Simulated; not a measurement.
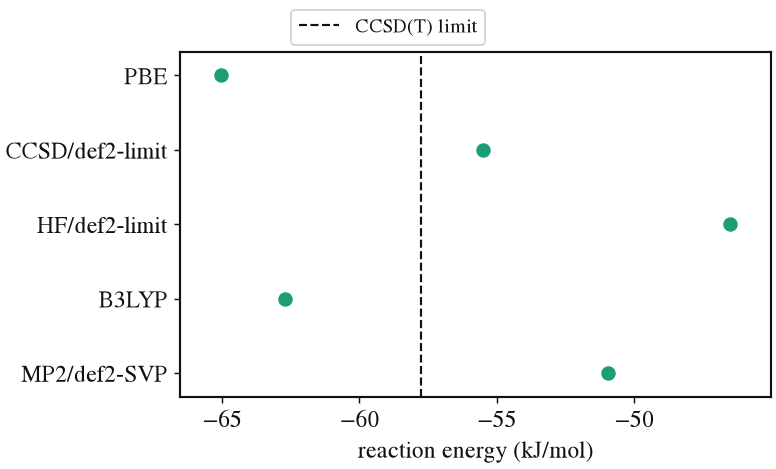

Electronic reaction energy of GeHBr ([GeH][Br]) [singlet] + CH₄Cl₂Ge ([CH3][GeH]([Cl])[Cl]) → GeBrCl ([Cl][Ge][Br]) [singlet] + CH₅ClGe ([CH3][GeH2][Cl]) (SMILES in brackets) at several levels (functionals in def2-TZVPP unless a basis is named), isolated molecules at PBE0-D4 triple-zeta geometries, minima by their frequencies, no zero-point or thermal terms. The line is frozen-core CCSD(T) at the basis limit (MP2 extrapolated from triple and quadruple zeta, plus CCSD(T) less MP2 in a smaller set). The distance of MP2/def2-SVP to the limit includes basis error. The limit lies 6.1 kJ/mol from CCSD(T)/def2-TZVPP, so the line itself is uncertain by a part of that.

**What range do the values span, the line included?**

From −65.0 kJ/mol (PBE) to −46.5 kJ/mol (HF/def2-limit).

**What do zero-point energy and temperature add?**

Zero-point change 3.8 kJ/mol; at 298.15 K and 1 bar the CCSD(T) limit plus thermal terms gives an enthalpy of reaction of −54.8 and a free energy of −56.0 kJ/mol (harmonic PBE0-D4 modes, ideal gas).

Note: no scalar relativity up to krypton; outer-core shells are correlated without core-valence functions, which makes the correlated values less sure.
